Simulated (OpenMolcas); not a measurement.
# Single-point calculation, with input and output: GeClF

The run: single-point calculation of GeClF, SMILES [F][Ge][Cl]. Method and program: MP2/def2-TZVP, RHF (OpenMolcas 26.06).

The geometry comes from this level: PBE0-D4/def2-TZVP.

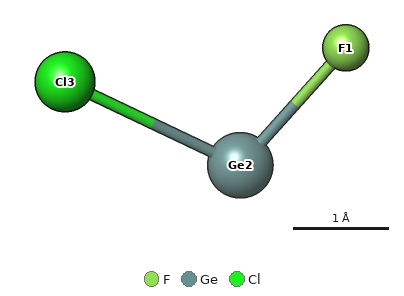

*The structure as given in the input (ball-and-stick view, seen at a tilt; atoms are numbered from 1 in the order of the input). Sticks mark near contacts.*

Bond lengths as drawn: Cl–Ge 2.18 Å and F–Ge 1.75 Å.

The input:
```
>>> EXPORT MOLCAS_PRINT=2

&gateway
  baslib = $CurrDir
  coord
  3
  bohr
  F      0.20862576     2.68095445     0.38966153
  Ge    -1.44148309     0.06727425    -0.77535463
  Cl     1.21244828    -2.87068296     0.36093769
  basis = def2-TZVP
  group = NoSym

&seward

&scf
  thresholds = 1e-10 1e-07 1e-07 1e-05
  prorbitals = 1 1

&mbpt2
  frozen = 15
```

Machine: 1 thread of AMD EPYC (Zen 3), 192 GiB of memory available, shared host.

Command:
```bash
export MOLCAS_MEM=1860
pymolcas calc.input > calc.log
```

The program's output:
```
--- Start Module: gateway ---

                                              &GATEWAY

                       available to each process: 1.9 GB of memory, 1 thread

 Basis Set     1 Label: F.DEF2-TZVP
 Basis set is read from library:.
 basistype.tbl is not found

 Basis Set     2 Label: GE.DEF2-TZVP
 Basis set is read from library:.
 basistype.tbl is not found

 Basis Set     3 Label: CL.DEF2-TZVP
 Basis set is read from library:.
 basistype.tbl is not found

++    Symmetry information:
      ---------------------

                    Character Table for C1

                             E
                    a        1  x, y, xy, Rz, z, xz, Ry, yz, Rx, I
--

++    Basis set information:
      ----------------------

      Basis set label: F.DEF2-TZVP.........

      Electronic valence basis set:
      ------------------
      Associated Effective Charge   9.000000 au
      Associated Actual Charge      9.000000 au
      Nuclear Model: Point charge

      Shell  nPrim  nBasis  Cartesian Spherical Contaminant
         s      11       5        X
         p       6       3        X
         d       2       2                 X
         f       1       1                 X

      Basis set label: GE.DEF2-TZVP.........

      Electronic valence basis set:
      ------------------
      Associated Effective Charge  32.000000 au
      Associated Actual Charge     32.000000 au
      Nuclear Model: Point charge

      Shell  nPrim  nBasis  Cartesian Spherical Contaminant
         s      17       6        X
         p      12       5        X
         d       8       4                 X
         f       1       1                 X

      Basis set label: CL.DEF2-TZVP.........

      Electronic valence basis set:
      ------------------
      Associated Effective Charge  17.000000 au
      Associated Actual Charge     17.000000 au
      Nuclear Model: Point charge

      Shell  nPrim  nBasis  Cartesian Spherical Contaminant
         s      14       5        X
         p       9       5        X
         d       3       2                 X
         f       1       1                 X
--

++    Molecular structure info:
      -------------------------

                    ************************************************
                    **** Cartesian Coordinates / bohr, angstrom ****
                    ************************************************

     Center  Label                x              y              z                     x              y              z
        1      F1               0.208626       2.680954       0.389662              0.110400       1.418700       0.206200
        2      GE2             -1.441483       0.067274      -0.775355             -0.762800       0.035600      -0.410300
        3      CL3              1.212448      -2.870683       0.360938              0.641600      -1.519100       0.191000

                    ***************************************
                    *    InterNuclear Distances / bohr    *
                    ***************************************

               1 F1            2 GE2           3 CL3
    1 F1       0.000000
    2 GE2      3.303248        0.000000
    3 CL3      5.641734        4.118993        0.000000

                    *******************************************
                    *    InterNuclear Distances / angstrom    *
                    *******************************************

               1 F1            2 GE2           3 CL3
    1 F1       0.000000
    2 GE2      1.748003        0.000000
    3 CL3      2.985477        2.179677        0.000000
--

            Nuclear Potential Energy            246.37735197 au

--- Stop Module: gateway /rc=_RC_ALL_IS_WELL_ ---

--- Start Module: seward ---

                                              &SEWARD

                       available to each process: 1.9 GB of memory, 1 thread

               SEWARD will generate:
                  Multipole Moment integrals up to order  2
                  Kinetic Energy integrals
                  Nuclear Attraction integrals (point charge)
                  One-Electron Hamiltonian integrals
                  Velocity integrals
                  Orbital angular momentum around ( -0.4707  -0.3478  -0.2916 )
                  Velocity quadrupole around ( -0.4707  -0.3478  -0.2916 )
                  Two-Electron Repulsion integrals

                   Integrals are discarded if absolute value <: 1.00E-14
                   Integral cutoff threshold is set to       <: 1.00E-16

            Nuclear Potential Energy            246.37735197 au

      Basis set specifications :
      Symmetry species         a
      Basis functions          116

--- Stop Module: seward /rc=_RC_ALL_IS_WELL_ ---
--- Module seward spent 8 seconds ---

--- Start Module: scf ---

                                                &SCF

                       available to each process: 1.9 GB of memory, 1 thread

++    Input section:
      --------------

      Header of the integral files:

      Cartesian coordinates in angstrom:
      -----------------------------------------------------
      No.  Label        X            Y            Z
      -----------------------------------------------------
       1   F1         0.11040000   1.41870000   0.20620000
       2   GE2       -0.76280000   0.03560000  -0.41030000
       3   CL3        0.64160000  -1.51910000   0.19100000
      -----------------------------------------------------
      Nuclear repulsion energy =  246.37735197
--

++    Orbital specifications:
      -----------------------

      Symmetry species               1
                                     a
      Frozen orbitals                0
      Occupied orbitals             29
      Secondary orbitals            87
      Deleted orbitals               0
      Total number of orbitals     116
      Number of basis functions    116
--

      Molecular charge                           0.000

++    Optimization specifications:
      ----------------------------

      SCF Algorithm: Conventional
      Minimized density differences are used
      Number of density matrices in core                 5
      Maximum number of NDDO SCF iterations            400
      Maximum number of HF SCF iterations              400
      Threshold for SCF energy change             1.00E-10
      Threshold for density matrix                1.00E-07
      Threshold for Fock matrix                   1.00E-07
      Threshold for linear dependence             1.00E-09
      Threshold at which DIIS is turned on        1.50E-01
      Maximum depth in the DIIS procedure                5
      Maximum depth in the BFGS Hessian update          30
      Threshold at which QNR/C2DIIS is turned on  7.50E-02
      Threshold for Norm(delta) (QNR/C2DIIS)      1.00E-05
      All orbitals punched on: SCFORB
--

      Input vectors read from INPORB
      Orbital file label: *Guess orbitals

++ Convergence information
                                   SCF        iterations: Energy and convergence statistics

Iter     Tot. SCF        One-elec.       Two-elec.     Energy      Max Dij or  Max Fij      DNorm      TNorm      AccCon     Time
         Energy          Energy          Energy        Change      Delta Norm                                                in Sec.

 The total and one-electron energies are shifted by a value of      2000. a.u.

   1  -634.201312557 -2162.043861139  1281.465196612   0.00E+00    1.49E-01*   1.21E+00*    1.06E+01   3.95E+02   None         1.
   2  -634.387005830 -2160.451693036  1279.687335236  -1.86E-01*   1.62E-01*   8.70E-02*    1.33E+00   3.94E+02   EDIIS        1.
   3  -634.420071327 -2162.064917722  1281.267494425  -3.31E-02*   3.03E-02*   5.99E-02*    5.59E-01   3.95E+02   EDIIS        1.
   4  -634.445253602 -2161.158836371  1280.336230799  -2.52E-02*   1.16E-02*   1.39E-02*    1.52E-01   3.95E+02   c2DIIS       1.
   5  -634.447941919 -2161.261249909  1280.435956020  -2.69E-03*   5.85E-03*   1.50E-03*    3.20E-02   3.95E+02   QNRc2DIIS    1.
   6  -634.448010954 -2161.326227994  1280.500865070  -6.90E-05*   4.84E-03*   9.66E-04*    9.62E-03   3.95E+02   QNRc2DIIS    1.
   7  -634.448032819 -2161.285169833  1280.459785044  -2.19E-05*   7.74E-04*   2.52E-04*    4.06E-03   3.95E+02   QNRc2DIIS    1.
   8  -634.448033786 -2161.292661417  1280.467275661  -9.67E-07*   2.58E-04*   1.06E-04*    1.30E-03   3.95E+02   QNRc2DIIS    1.
   9  -634.448033960 -2161.293999111  1280.468613181  -1.74E-07*   6.89E-05*   1.61E-05*    3.49E-04   3.95E+02   QNRc2DIIS    1.
  10  -634.448033966 -2161.292272431  1280.466886495  -5.98E-09*   1.56E-05*   8.32E-06*    1.09E-04   3.95E+02   QNRc2DIIS    1.
  11  -634.448033966 -2161.293176245  1280.467790309  -5.67E-10*   6.24E-06    2.80E-06*    2.73E-05   3.95E+02   QNRc2DIIS    1.
  12  -634.448033966 -2161.293037390  1280.467651454  -7.82E-11    2.43E-06    5.41E-07*    9.22E-05   3.95E+02   QNRc2DIIS    1.
  13  -634.448033966 -2161.293008355  1280.467622418  -7.28E-12    7.98E-07    2.50E-07*    2.52E-03   3.95E+02   QNRc2DIIS    1.
  14  -634.448033966 -2161.293009803  1280.467623867  -4.55E-12    2.76E-07    3.87E-08     3.28E-03   3.95E+02   QNRc2DIIS    1.

       Convergence after  14 Iterations
--

 *****************************************************************************************************************************
 *                                             SCF/KS-DFT Program, Final results                                             *
 *                                                       Final Results                                                       *
 *****************************************************************************************************************************

::    Total SCF energy                              -2634.4480339662
      One-electron energy                           -4161.2930098033
      Two-electron energy                            1280.4676238669
      Nuclear repulsion energy                        246.3773519702
      Kinetic energy (interpolated)                  2634.3259182419
      Virial theorem                                    1.0000463556
      Total spin, S(S+1)                                0.0000000000
      Total spin, S                                     0.0000000000
      Max non-diagonal density matrix element           0.0000002333
      Max non-diagonal Fock matrix element              0.0000000362

      All orbitals with orbital energies smaller than  E(LUMO)+0.5 are printed

++    Molecular orbitals:
      -------------------

      Title: SCF orbitals

      Molecular orbitals for symmetry species 1: a

          Orbital            1         2         3         4         5         6         7         8         9        10
          Energy         -405.3089 -104.8273  -52.2128  -46.3002  -46.2991  -46.2984  -26.2713  -10.5566   -8.0230   -8.0222
          Occ. No.          2.0000    2.0000    2.0000    2.0000    2.0000    2.0000    2.0000    2.0000    2.0000    2.0000

          Orbital           11        12        13        14        15        16        17        18        19        20
          Energy           -8.0220   -7.2570   -5.2320   -5.2282   -5.2255   -1.7145   -1.7055   -1.7054   -1.7019   -1.6974
          Occ. No.          2.0000    2.0000    2.0000    2.0000    2.0000    2.0000    2.0000    2.0000    2.0000    2.0000

          Orbital           21        22        23        24        25        26        27        28        29        30
          Energy           -1.5443   -1.0880   -0.7329   -0.6437   -0.6341   -0.5768   -0.4741   -0.4714   -0.4042    0.0074
          Occ. No.          2.0000    2.0000    2.0000    2.0000    2.0000    2.0000    2.0000    2.0000    2.0000    0.0000

          Orbital           31        32        33        34        35        36        37        38        39        40
          Energy            0.1073    0.1367    0.3047    0.3156    0.3365    0.3400    0.3542    0.3789    0.4120    0.4379
          Occ. No.          0.0000    0.0000    0.0000    0.0000    0.0000    0.0000    0.0000    0.0000    0.0000    0.0000

          Orbital           41
          Energy            0.4933
          Occ. No.          0.0000

--

++    Molecular charges:
      ------------------

      Mulliken charges per centre and basis function type
      ---------------------------------------------------

                F1      GE2     CL3
      1s       3.9300  7.8092  5.9409
      2px      1.8675  4.5084  3.7866
      2pz      1.8773  4.2429  3.8625
      2py      1.7879  4.2941  3.7749
      3d2+     0.0017  2.0568  0.0044
      3d1+     0.0007  2.0211  0.0036
      3d0      0.0010  2.0287  0.0037
      3d1-     0.0017  2.0479  0.0047
      3d2-     0.0021  2.0615  0.0122
      4f3+     0.0000  0.0126  0.0004
      4f2+     0.0000  0.0058  0.0001
      4f1+     0.0000  0.0042  0.0001
      4f0      0.0000  0.0037  0.0001
      4f1-     0.0000  0.0089  0.0001
      4f2-     0.0000  0.0127  0.0003
      4f3-     0.0000  0.0162  0.0004
      Total    9.4699 31.1348 17.3953

      N-E     -0.4699  0.8652 -0.3953

      Total electronic charge=   58.000000

      Total            charge=   -0.000000
--

++    Molecular properties:
      ---------------------

      Charge (e):
                      =   -0.0000
      Dipole Moment (debye):
      Origin of the operator (angstrom)=   -0.2491   -0.1840   -0.1543
                   X= -2.1536E+00               Y= -2.3136E-01               Z= -1.1921E+00           Total=  2.4724E+00
      Quadrupole Moment (debye*angstrom):
      Origin of the operator (angstrom)=   -0.2491   -0.1840   -0.1543
                  XX= -3.4902E+01              XY= -3.7039E-01              XZ= -1.9139E+00              YY= -3.9424E+01
                  YZ= -1.0248E+00              ZZ= -3.2589E+01
      In traceless form (debye*angstrom)
                  XX=  1.1038E+00              XY= -5.5559E-01              XZ= -2.8709E+00              YY= -5.6781E+00
                  YZ= -1.5373E+00              ZZ=  4.5743E+00
--

--- Stop Module: scf /rc=_RC_ALL_IS_WELL_ ---
--- Module scf spent 18 seconds ---

--- Start Module: mbpt2 ---

                                               &MBPT2

                       available to each process: 1.9 GB of memory, 1 thread

WARNING!
Default frozen orbitals as non valence orbitals is overwritten by user input.
Default values:  20

      Cartesian coordinates in angstrom:
      -----------------------------------------------------
      No.  Label        X            Y            Z
      -----------------------------------------------------
       1   F1         0.11040000   1.41870000   0.20620000
       2   GE2       -0.76280000   0.03560000  -0.41030000
       3   CL3        0.64160000  -1.51910000   0.19100000
      -----------------------------------------------------
      Nuclear repulsion energy =  246.37735197

      Contents of RUNFILE file:
      -------------------------

      Symmetry species                           1
                                                 a
      Number of basis functions                116
      Frozen occupied orbitals                  15
      Active occupied orbitals                  14
      Active external orbitals                  87
      Deleted external orbitals                  0

      Reference numbers of frozen occupied orbitals according to the original input sequence
      symmetry species 1                        1  2  3  4  5  6  7  8  9 10 11 12 13 14 15

      Energies of the active occupied orbitals

      symmetry species 1                    -1.714530     -1.705538     -1.705385     -1.701927     -1.697397
                                            -1.544300     -1.087968     -0.732939     -0.643662     -0.634080
                                            -0.576847     -0.474125     -0.471433     -0.404180

      Energies of the active external orbitals

      symmetry species 1                     0.007409      0.107271      0.136667      0.304694      0.315557
                                             0.336462      0.339984      0.354159      0.378936      0.411991
                                             0.437928      0.493257      0.519339      0.538346      0.573703
                                             0.645502      0.647855      0.727190      0.729955      0.789450
                                             0.816840      0.841948      0.884991      1.039974      1.066345
                                             1.073106      1.103675      1.187132      1.203890      1.206169
                                             1.274142      1.294742      1.326830      1.337494      1.392839
                                             1.493268      1.601275      2.111086      2.116497      2.187910
                                             2.209081      2.213917      2.315804      2.317086      2.408507
                                             2.409869      2.418733      2.450360      2.546030      2.553732
                                             2.562483      2.596475      2.598261      2.669379      2.690027
                                             2.749424      2.931370      2.939064      3.008338      3.028165
                                             3.116908      3.144877      3.743089      3.801153      3.933987
                                             4.193166      4.409471      4.467653      5.206720      5.935190
                                             7.407194      7.408074      7.408100      7.412486      7.439135
                                             7.448526      7.486419      8.903711      8.911061      9.117102
                                             9.139620      9.466167     11.483709     11.493356     11.746846
                                            25.670282     58.654877

      ********************************************************************************************************
      *                                               Results                                                *
      ********************************************************************************************************

 Conventional algorithm used...

       SCF energy                           =    -2634.4480339662 a.u.
       Second-order correlation energy      =       -0.6596713059 a.u.

       Total energy                         =    -2635.1077052721 a.u.
       Reference weight ( Cref**2 )         =        0.84689

::    Total MBPT2 energy                            -2635.1077052721

       Zeroth-order energy (E0)             =    -1353.9804100993 a.u.

       Shanks-type energy S1(E)             =    -2635.1080452967 a.u.

       Data processing and timing information:

       Section                                              time(sec)
                                                          CPU  Elapsed

      Input data processing                              0.06      0.07
      Transformation of integrals                        1.11      1.31
      MBPT2 calculations (BJAI)                          0.01      0.01
      Total MBPT2 calculations                           1.18      1.39

--- Stop Module: mbpt2 /rc=_RC_ALL_IS_WELL_ ---
--- Module mbpt2 spent 1 second ---

.##################.
.# Happy landing! #.
.##################.

    Timing: Wall=29.36 User=22.27 System=6.63
```

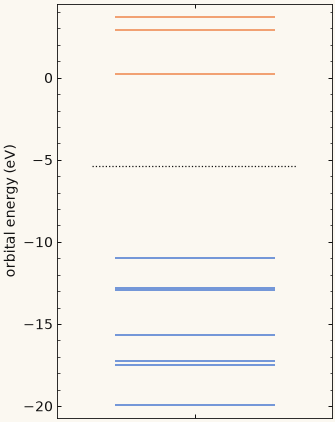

*Orbital energies near the frontier (SCF reference); the dotted line parts filled from empty levels, and levels within 0.02 eV of each other stand side by side.*

Highest filled −11.00 eV, lowest empty 0.20 eV, 11.20 eV apart.

Summary:

| quantity | value |
| --- | --- |
| outcome | converged |
| total energy | −2635.107705 hartree |
| SCF energy | −2634.448034 hartree |
| MP2 energy | −2635.107705 hartree |
| correlation energy | −0.659671 hartree |
| basis functions | 116 |
| HOMO of the SCF reference | −11.00 eV |
| LUMO of the SCF reference | 0.20 eV |
| wall time | 30 s |
| peak memory | 0.71 GiB |
